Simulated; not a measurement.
**CBrOSi (doublet): density, localisation and related maps**

Input

```
basis:
  gaussian: {orbitals: def2-TZVPD}
crystal:
  periodic: [false, false, false]
  atoms:
    - {symbol: C, position_ang: [-0.556633, -0.751160, -0.154834]}
    - {symbol: Br, position_ang: [-1.767887, 0.845532, 0.235806]}
    - {symbol: O, position_ang: [0.541882, -0.554336, 0.452424]}
    - {symbol: Si, position_ang: [2.037178, -0.380897, 1.223795]}
magnetization: {spin_polarized: true, initial_magnetization: 1}
hamiltonian: {xc: {name: PBE0}}
output: {forces: true, orbitals: {seedname: orbitals}}
```

Run with:

```sh
dft run input.yaml --threads 1 --pin off --max-ram 2610MiB --events-out events.jsonl --progress --plain --runs-dir runs
```

Geometry: B3LYP/6-31G*.

The calculation used an electronic-structure code, isolated molecule in a Gaussian basis; Kohn-Sham density functional theory, functional PBE0.

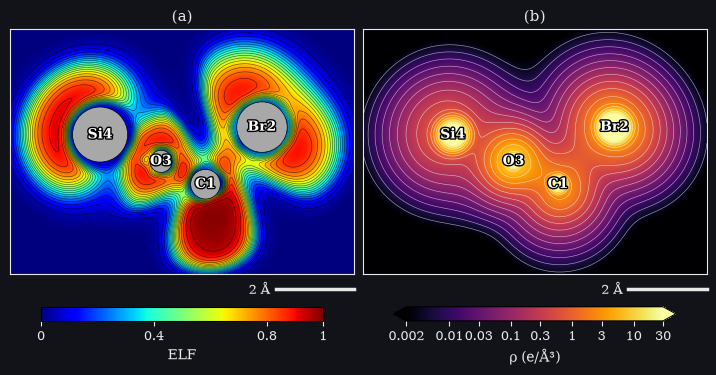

Figure 1. (a) ELF; (b) electron density on the molecular plane. Grey discs cover the atomic cores in the ELF map.

Describe what can be read from this map.

Answer. Atoms in the plane: C, Br, O and Si.
C–O (1.27 Å): the density is about 2.8 e/Å³ at the midpoint; the ELF peaks at about 0.85 between the atoms; a short, strongly polar bond.
Si–O (1.69 Å): the density is about 0.93 e/Å³ at the midpoint; the ELF peaks at about 0.85 between the atoms (a shared but strongly polarised pair).
C–Br (2.04 Å): ρ at the midpoint is about 0.89 e/Å³; the ELF peaks at about 0.85 between the atoms, as expected for a covalent bond.
The ELF also peaks beside C1, Br2, O3 and Si4, away from the bonds: non-bonding electrons, paired or unpaired.

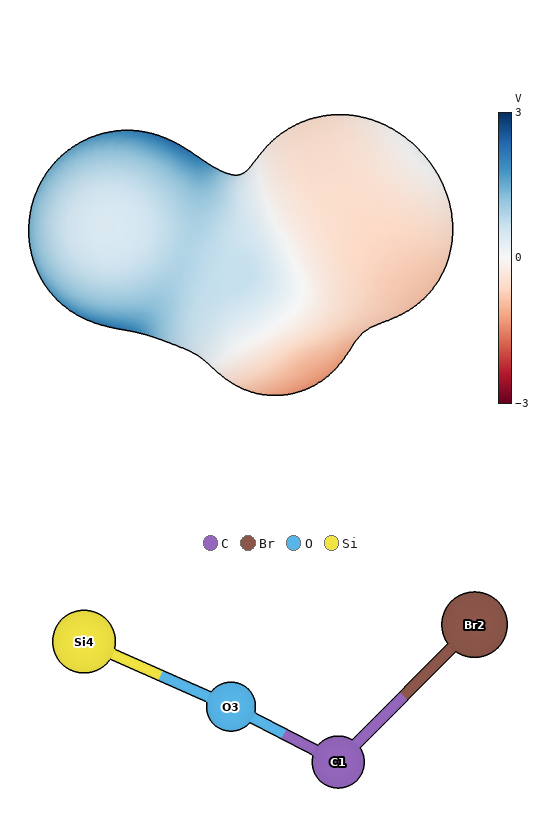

Figure 2. The electrostatic potential painted on the density surface at 0.002 e/bohr³, seen across its widest extent; the colour scale runs from red (negative) to blue (positive). The bare structure is drawn below in the same view.

Where is the surface potential most negative and most positive?

Answer. The most negative region (about −1.3 V, or −30 kcal/mol for a unit charge) lies over C1, the most positive (about +2.3 V, or +53 kcal/mol for a unit charge) over Si4.

How polar is the molecule by this calculation?

Answer. Its dipole moment is 4.00 D.

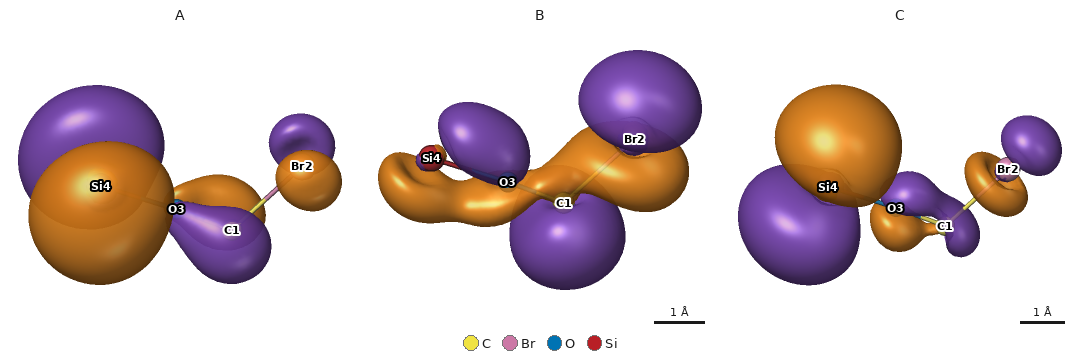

Figure 3. Three frontier orbitals at ±0.08 Å⁻³ᐟ² (orange and purple are the two phases), in no order.

Which picture is the HOMO−1, the HOMO and the LUMO? All are α orbitals.

Answer. B is the HOMO−1 (α) (−7.15 eV). By Hirshfeld shares it lies mainly on C1 (about 45 %), Br2 (about 35 %), O3 (about 10 %) and Si4 (about 10 %); it is symmetric in the molecular plane (an in-plane orbital: σ, lone-pair or in-plane π type). A is the HOMO (α) (−6.04 eV). Its weight (Hirshfeld) is mainly on Si4 (about 80 %) and C1 (about 10 %); it changes sign across the molecular plane (π type). C is the LUMO (α) (−3.52 eV). By Hirshfeld shares it lies mainly on Si4 (about 80 %), O3 (about 10 %) and Br2 (about 5 %); it is symmetric in the molecular plane (an in-plane orbital: σ, lone-pair or in-plane π type).

What is the gap between the highest occupied and lowest empty α orbitals?

Answer. 2.52 eV between the orbital energies.

The run behind this (4 atoms in its input) took 14 s of wall time on one thread of Intel Xeon 6975P-C (Granite Rapids). The host was shared, and the program was a development build.
